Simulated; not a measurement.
# F₂GeH₂: what the fields show

Input file:

```
crystal:
  periodic: [false, false, false]
  atoms:
    - { symbol: Ge, position_ang: [0.202932, 0.0, 0.139627] }
    - { symbol: H, position_ang: [0.588605, 0.0, 1.607301] }
    - { symbol: H, position_ang: [1.715119, 0.0, 0.021617] }
    - { symbol: F, position_ang: [-0.676678, 1.36228, -0.476123] }
    - { symbol: F, position_ang: [-0.676678, -1.36228, -0.476123] }
basis:
  gaussian: { orbitals: def2-SVPD }
hamiltonian:
  xc: b3lyp
relax:
  f_tol: 0.03
  max_steps: 50
output:
  orbitals: {}
```

Command:

```sh
dft run input.yaml --threads 2 --pin off --max-ram 3072MiB --backend cpu --events-out ev --progress --plain --runs-dir out
```

The fields are those of the run's last geometry, not of the input's.

These are results of RKS B3LYP/def2-SVPD, not measurements.

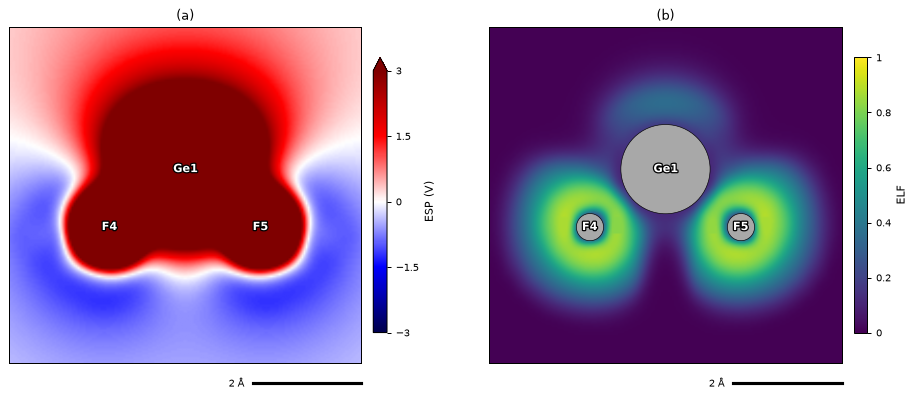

Figure 1. (a) electrostatic potential; (b) electron localisation function on the plane of atoms F4, Ge1 and F5. Grey discs cover the atomic cores in the ELF map.

**Interpret the plot.**

- The section cuts through Ge and F sites.
- Ge–F (1.75 Å): the ELF peaks at about 0.80 in the valence shell of F, 0.5 Å from its nucleus, and is about 0.25 at the midpoint.
- The ELF also peaks beside F4 and F5, away from the bonds: lone-pair regions.
- In this plane, outside the dense part of the molecule, the potential is most negative (−1.2 V) near F4 and F5.

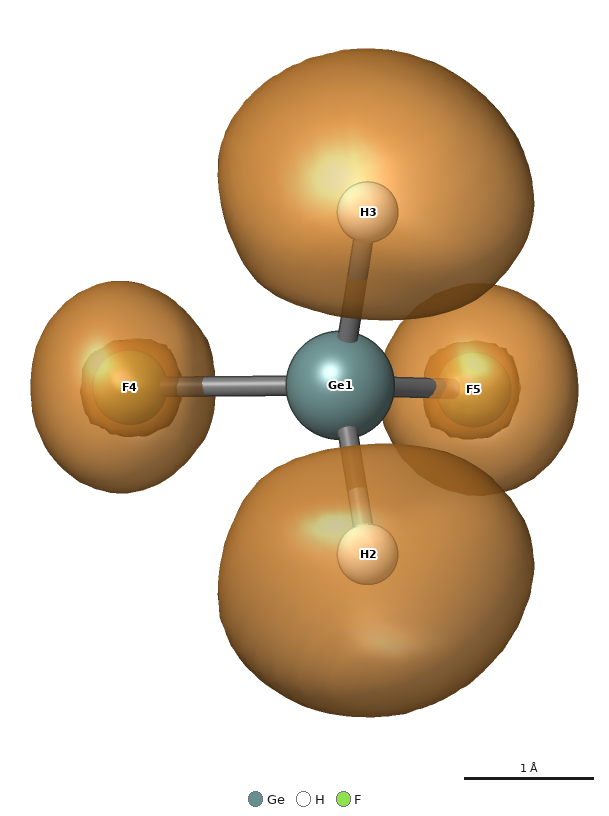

Figure 2. Isosurface of the electron localisation function at 0.75 (orange), seen at a tilt. Only the valence region is drawn (cores and ρ < 0.01 e/Å³ removed).

**Describe the localisation domains.**

The ELF exceeds this value in two regions around hydrogen nuclei and two regions wrapped around F (the valence shell of each). Profiles from the grid: Ge–H (1.53 Å): the ELF climbs to about 1 towards the hydrogen.

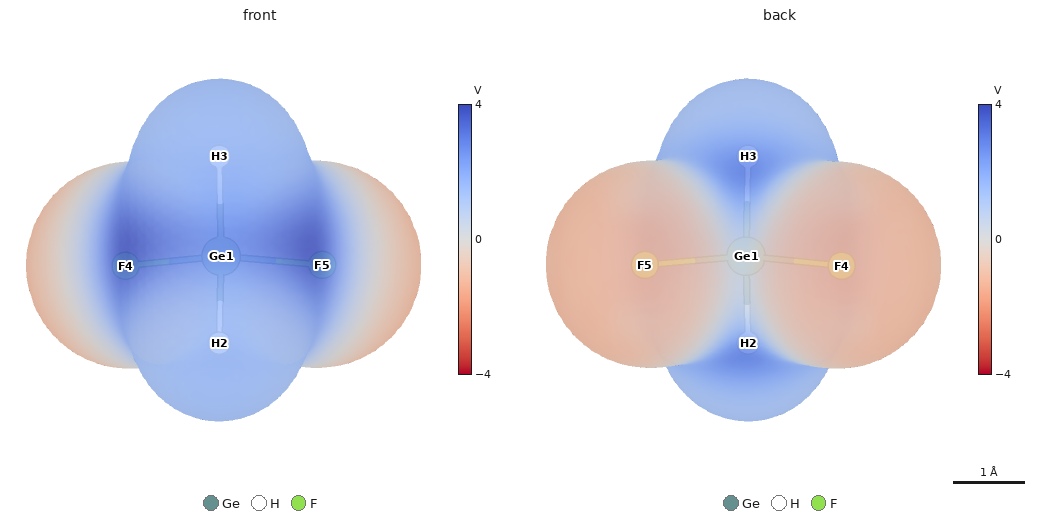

Figure 3. The molecular electrostatic potential painted on the density surface at 0.004 e/bohr³, seen from the front and from behind; the colour scale runs from red (negative) to blue (positive).

**Where is the surface potential most negative and most positive?**

The most negative region (about −1.2 V, or −28 kcal/mol for a unit charge) lies over F4 and F5, the most positive (about +3.5 V, or +81 kcal/mol for a unit charge) over Ge1.

Timing: a run of the B3LYP/def2-SVPD relaxation behind this (5 atoms in its input) took 22 s of wall time on 2 threads of Intel Xeon Platinum 8259CL (Skylake/Cascade Lake), with a peak memory of 0.22 GiB. The host was shared with other jobs. The program was a development build.
